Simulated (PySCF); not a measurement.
```yaml
atoms:
  - { symbol: C, position_ang: [-2.1225, 0.7237, -0.6147] }
  - { symbol: C, position_ang: [-1.4947, 0.0399, 0.6010] }
  - { symbol: C, position_ang: [-0.0342, -0.2173, 0.3491] }
  - { symbol: C, position_ang: [0.3535, -1.3655, -0.3252] }
  - { symbol: P, position_ang: [1.9891, -1.7654, -0.7291] }
  - { symbol: C, position_ang: [2.7699, -0.3709, -0.0537] }
  - { symbol: C, position_ang: [2.0891, 0.6455, 0.5857] }
  - { symbol: N, position_ang: [0.7866, 0.7309, 0.7802] }
  - { symbol: H, position_ang: [-2.0346, 0.0933, -1.4975] }
  - { symbol: H, position_ang: [-3.1758, 0.9241, -0.4343] }
  - { symbol: H, position_ang: [-1.6170, 1.6657, -0.8123] }
  - { symbol: H, position_ang: [-2.0102, -0.9009, 0.8022] }
  - { symbol: H, position_ang: [-1.5873, 0.6915, 1.4702] }
  - { symbol: H, position_ang: [-0.4156, -2.0679, -0.6226] }
  - { symbol: H, position_ang: [3.8465, -0.3027, -0.1387] }
  - { symbol: H, position_ang: [2.6495, 1.4850, 0.9876] }
```

Geometry: GFN2-xTB.

Computed with PBE0/pcSseg-1, SCF density, gas phase, non-relativistic in PySCF 2.14.0.

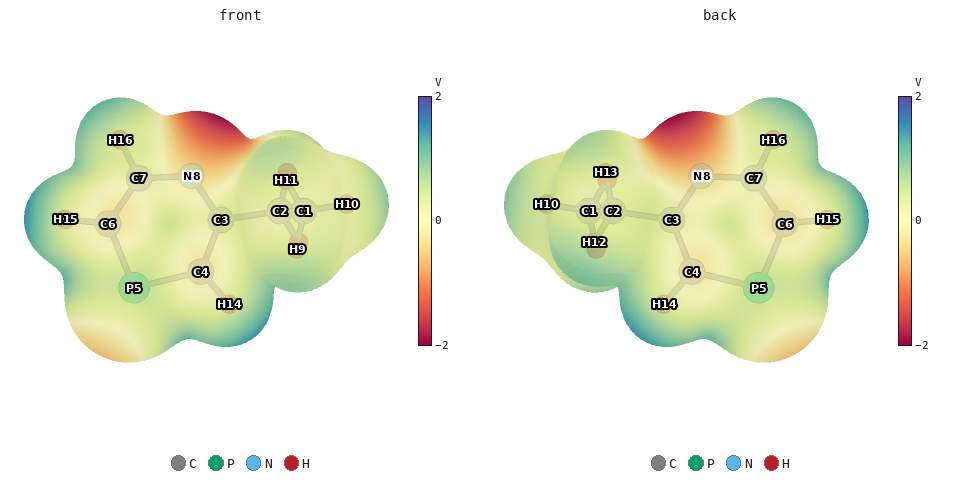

C$_{6}$H$_{8}$NP (SMILES CCc1cpccn1). The molecular electrostatic potential painted on the density surface at 0.004 e/bohr³, seen from the front and from behind; the colour scale runs from red (negative) to blue (positive).

Q: Which sites attract a positive test charge, and which a negative one?

A: A positive charge is drawn to the negative regions and a negative charge to the positive ones. The most negative region (about −1.9 V) lies over N8, the most positive (about +1.5 V) over H14 and H15. N8 is a likely acceptor of a hydrogen bond.

Q: What dipole moment does the calculation give?

A: Its dipole moment is 0.53 D.

Cost: the PBE0/pcSseg-1 NMR shielding run behind this (16 atoms in its input) needed 96 s of wall time on one thread (processor not recorded).
